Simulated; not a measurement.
# A two-dimensional sheet of AlN of the honeycomb type: a line through an energy map, part 2 of 2

One line of a two-coordinate grid on a two-dimensional sheet of AlN of the honeycomb type (2 atoms in the cell): lattice constant a of the sheet (both vectors scaled alike) is varied, at buckling: height of Al1 above N2 = 1.000 Å.

DFT r2SCAN, scalar-relativistic, plane waves, PAW. The steps go on from the part before.

## 12. Point (3.21 Å, 1.000 Å)

The input, input.yaml:

```yaml
crystal:
  lattice:
    - [3.21, 0.0, 0.0]
    - [-1.605, 2.7799415461, 0.0]
    - [0.0, 0.0, 28.0]
  atoms:
    - { symbol: Al, position: [0.3333333333, 0.6666666667, 0.5178571429] }
    - { symbol: "N", position: [0.6666666667, 0.3333333333, 0.4821428571] }
  periodic: [true, true, false]
basis:
  ecutwfc: 500
kpoints:
  mp_grid: { grid: [9, 9, 1] }
hamiltonian:
  xc: r2scan
scf:
  occupations: { method: gaussian, width: 0.02 }
output:
  forces: true
  stress: true
  eigenvalues: true
```

The run is started by

```sh
$ dft run input.yaml --threads 4 --pin off --max-ram 12288MiB --backend cpu --events-out ev --progress --plain --runs-dir out
```

The log of the run, shortened:

```text
Warning: RAYON_NUM_THREADS=4 ignored (pool sized by the plan → 4); use --threads N
[...]
Pseudopotentials: kind: paw
Pseudopotential: Al, paw, valence charge 3, recommended cutoff 500 eV (meta_gga), Al.paw
Pseudopotential: N, paw, valence charge 5, recommended cutoff 500 eV (meta_gga), N.paw
Functional definition: r2SCAN
[...]
Crystal: 2 atoms, lattice volume = 249.861 Å³
Basis set: ecut = 500 eV, 6313 PW (Γ), exchange–correlation on 96×96×864 points (64 copies of the dense FFT grid, shifted against one another)
Bands: 8, of which v1, the nominal top of the filled ones, is band 4 counted from 1 (3 counted from 0)
Symmetry: 6 space group operations
Space group: P3m1 (ITA 156), of the structure as read, at distance tolerance 6.3e-5 Å
k-points: 12 of 81 (time reversal used)
[...]
SCF iter   1: F=—  HF=-923.795704 eV  |F-HF|=—  |Δ(HF+E_count)|=         —  Δρ=6.76e-3  dr2=4.44e-1  dr2_τ=5.30e-2  ethr=1.77e-3  ⟨swp⟩=10.2  Hψ=1169  notcnv=0
[...]
SCF iter  11: F=-923.771044 eV  HF=-923.771044 eV  |F-HF|=2.58e-9  |Δ(HF+E_count)|=   3.76e-8  Δρ=6.60e-7  dr2=9.97e-10  dr2_τ=2.30e-10  ethr=1.25e-9  ⟨swp⟩=9.6  Hψ=664  notcnv=0
[...]
SCF converged after 11 iterations
Free energy (F): -923.771044 eV
[...]
E sigma→0 (E₀):  -923.770911 eV
Entropy (-TS):   -0.000265 eV (-0.133 meV/atom)
Fermi energy:    -5.016814 eV
[...]
--- Forces (eV/Å), atoms counted from 1 ---
  atom   1  Al    -0.00000000     0.00000000    -6.59822844
  atom   2  N      0.00000000    -0.00000000     6.59822095
[...]
--- 2D stress c σ (N/m, compression-positive) ---
       -6.299797      -0.000000      -0.000000
        0.000000      -6.299797       0.000000
        0.000000       0.000000       0.000000
  P = ½ c Tr σ = -6.2998 N/m
--- Band table (eV; the first three rows and the last of 12) ---
  k-point 0: bands = ["-19.2261", "-9.9036", "-5.0325", "-5.0325", "-5.0080", "-2.2029 (-2.2524°)", "-1.5031", "-0.3522"]
[...]
  ° read free of the cell's end (the report's vacuum.weakly_bound_levels)
```

Run time: 2.9 s. Hardware: 4 threads of Intel Xeon 6975P-C (Granite Rapids), shared host; peak memory 0.91 GiB.

Read from this run: work function 2.79 eV (top face), 7.25 eV (bottom face); gap on the mesh 0.02 eV, too small against the smearing to count.

## 13. Point (3.26 Å, 1.000 Å)

input.yaml: that of step 12 with these lines changed.

```diff
@@ -2,4 +2,4 @@
   lattice:
-    - [3.21, 0.0, 0.0]
-    - [-1.605, 2.7799415461, 0.0]
+    - [3.26, 0.0, 0.0]
+    - [-1.63, 2.8232428163, 0.0]
     - [0.0, 0.0, 28.0]
```

The run is started by

```sh
$ dft run input.yaml --threads 4 --pin off --max-ram 12288MiB --backend cpu --events-out ev --progress --plain --runs-dir out
```

The log of the run, shortened:

```text
Warning: RAYON_NUM_THREADS=4 ignored (pool sized by the plan → 4); use --threads N
[...]
[... 4 set-up lines as earlier in the session ...]
[...]
Crystal: 2 atoms, lattice volume = 257.706 Å³
Basis set: ecut = 500 eV, 6493 PW (Γ), exchange–correlation on 96×96×864 points (64 copies of the dense FFT grid, shifted against one another)
Bands: 8, of which v1, the nominal top of the filled ones, is band 4 counted from 1 (3 counted from 0)
[... 1 set-up line as earlier in the session ...]
Space group: P3m1 (ITA 156), of the structure as read, at distance tolerance 6.4e-5 Å
k-points: 12 of 81 (time reversal used)
[...]
SCF iter   1: F=—  HF=-923.672813 eV  |F-HF|=—  |Δ(HF+E_count)|=         —  Δρ=6.18e-3  dr2=3.96e-1  dr2_τ=4.68e-2  ethr=1.77e-3  ⟨swp⟩=10.1  Hψ=1140  notcnv=0
[...]
SCF iter  10: F=-923.652930 eV  HF=-923.652930 eV  |F-HF|=5.00e-10  |Δ(HF+E_count)|=   9.37e-9  Δρ=7.63e-7  dr2=1.65e-9  dr2_τ=4.71e-11  ethr=1.25e-9  ⟨swp⟩=9.1  Hψ=627  notcnv=0
[...]
SCF converged after 10 iterations
Free energy (F): -923.652930 eV
[...]
E sigma→0 (E₀):  -923.652930 eV
Fermi energy:    -5.007169 eV
[...]
--- Forces (eV/Å), atoms counted from 1 ---
  atom   1  Al     0.00000000     0.00000000    -6.52556934
  atom   2  N      0.00000000     0.00000000     6.52556858
[...]
--- 2D stress c σ (N/m, compression-positive) ---
       -7.221109       0.000000       0.000000
        0.000000      -7.221109       0.000000
        0.000000       0.000000       0.000000
  P = ½ c Tr σ = -7.2211 N/m
--- Band table (eV; the first three rows and the last of 12) ---
  k-point 0: bands = ["-19.0846", "-9.7733", "-5.0894", "-5.0894", "-4.9266", "-2.1460 (-2.2055°)", "-1.4708", "-0.3475"]
[...]
  ° read free of the cell's end (the report's vacuum.weakly_bound_levels)
```

It took 2.6 s on 4 threads of Intel Xeon 6975P-C (Granite Rapids), shared host; peak memory 0.92 GiB.

From the log: gap on the mesh 0.16 eV (a mesh can miss band crossings, so it may be none).

## 14. What came out

This closing draws on all 2 parts.

```
lattice constant a of the sheet (both vectors scaled alike) (Å)  step  energy (meV/atom)  slope (meV/atom per Å)  band gap on the k-mesh (eV)
                                                           2.91     3                  8                    −330                        0.000
                                                           2.96     4                  0                       0                        0.000
                                                           3.01     5                  8                     332                        0.000
                                                           3.06     8                 30                     519                        0.000
                                                           3.11    10                 60                     708                        0.000
                                                           3.16    11                101                     909                        0.000
                                                           3.21    12                151                    1093                        0.025
                                                           3.26    13                210                    1272                        0.163
```

Energies count from the lowest point of the line. Slopes come from the forces (and the stress, where the cell changes), not from differences of energies.

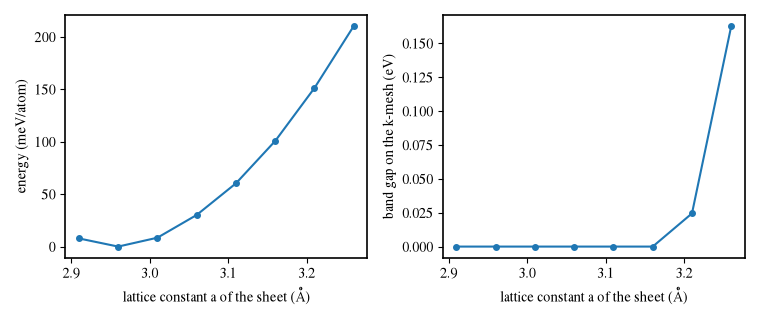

Energy and band gap on the k-mesh along the line.

```csv
run,outcome
"step 6, run with ecutwfc 80 eV (against step 5)","converged, 19 SCF cycles; not a sound result"
"step 9, run with ecutrho_ratio 6, dr2_threshold 1.0e-09 (against step 8)",0.0 meV/atom
```

**Reading.** The lowest point of the line is at 2.96 Å. Energies and slopes round the minimum, fitted together, put the minimum at 2.960 Å, with a curvature of about 6400 meV/atom per Å². The highest point computed, at 3.26 Å, lies 210 meV/atom above the lowest. The gap on the mesh reads zero on part of the line; semilocal functionals close small gaps early. This is one cut through a surface in two coordinates; the map's lowest point lies off it. The gap on the mesh closes on part of the grid. The final runs have no spin polarisation, so no magnetic state was tried and one may lie lower.
